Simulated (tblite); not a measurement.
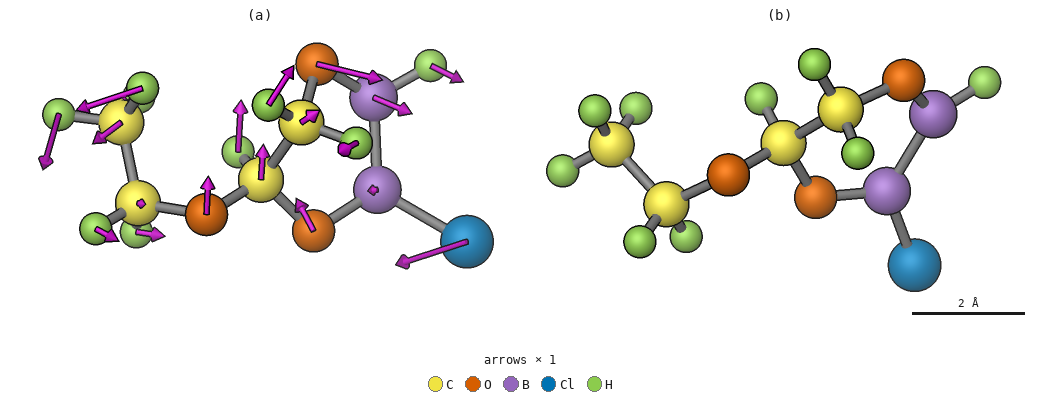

The structure of C₄H₉B₂ClO₃ before (left) and after (right) a relaxation, at one scale. The purple arrows give the displacements, at their true length.

Style: ball-and-stick. Shown from a free direction.

Theory: tblite, GFN2-xTB geometry optimisation, gas phase. 

What changed between the two?

Over 157 geometry steps the energy falls by 53.6 kcal/mol. The largest move after the best rigid fit is that of the Cl atom, 1.71 Å. Largest moves by element: Cl 1.71 Å, O 1.32 Å, H 1.31 Å, B 0.83 Å, C 0.71 Å. Near-neighbour distances that change, for instance: B–O 1.483 → 1.339 Å, B–O 1.490 → 1.353 Å, B–Cl 1.865 → 1.730 Å, C–H 1.133 → 1.086 Å. Bond angles that change, for instance: C–O–B 103.0° → 121.5°, B–B–H 116.0° → 132.1°, C–O–B 108.8° → 121.2°. Among other motions, torsion angles change about C–O by about 55°, C–C by about 45°, C–O by about 30°.

The GFN2-xTB geometry optimisation behind this (19 atoms in its input) took 0.94 s of wall time on one thread of AMD EPYC 9B45, with a peak memory of 0.18 GiB. The host was shared with other jobs, which can slow a run.
